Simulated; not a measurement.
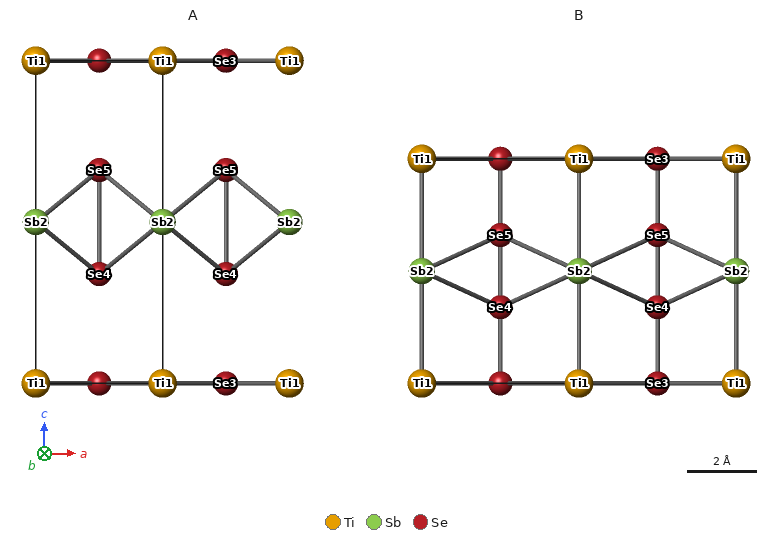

Two geometries of solid TiSbSe3 (a generated structure, set up in P4/mmm) (coarse preliminary run), drawn at one scale. One is the start of a relaxation, the other its converged end. Style: ball-and-stick. Shown: the cell of the calculation, repeated 2 × 1 × 1 with one cell outlined, along the b axis.

Level of theory: DFT PBE, scalar-relativistic, plane waves, PAW. (plane-wave cutoff 420 eV; k-point mesh 4 × 4 × 4; occupations gaussian; smearing width 0.1 eV; collinear spin; cell and atoms relaxed; force threshold 0.04 eV/Å; at most 70 steps)

Q: Which of the two is the end point?

A: Structure A is the relaxed one. No atom moves by more than 0.005 Å relative to the cell. Cell: a = b 4.573 → 3.690 Å (−19.3 %), c 6.536 → 9.393 Å (+43.7 %). Volume −6.4 %. Among the contacts that change: Ti1–Sb2 3.268 → 4.696 Å, Se3–Se4 2.218 → 3.183 Å, Se4–Se5 2.100 → 3.026 Å, Ti1–Se3 3.234 → 2.609 Å. Bonds break, among them: Se3–Se4 (2.22 → 3.18 Å), Se3–Se5 (2.22 → 3.18 Å), Ti1–Sb2 (3.27 → 4.70 Å). The space group stays P4/mmm (No. 123). After 16 accepted moves (19 points after the start) the energy has fallen by 5.746 eV per cell of the calculation. The largest force component goes from 2.6 to 0.014 eV/Å. The pressure goes from 7.35 to 0.14 GPa. The line search rejected the trial step at point 10 of the run. At 2 points the geometry stayed and the basis and grid were re-selected for the new cell (energy shift of 0.201 eV per cell of the calculation at most each time).

The PBE cell relaxation behind this (5 atoms in its input) needed 15 min on one thread of Intel Xeon at 2.5 GHz (Skylake/Cascade Lake), with a peak memory of 0.57 GiB. Launch command: `dft run input.yaml --threads 1 --pin off --max-ram 2560MiB --backend cpu --events-out ev --progress --plain --runs-dir out`. The host was shared with other jobs. The program was a development build.
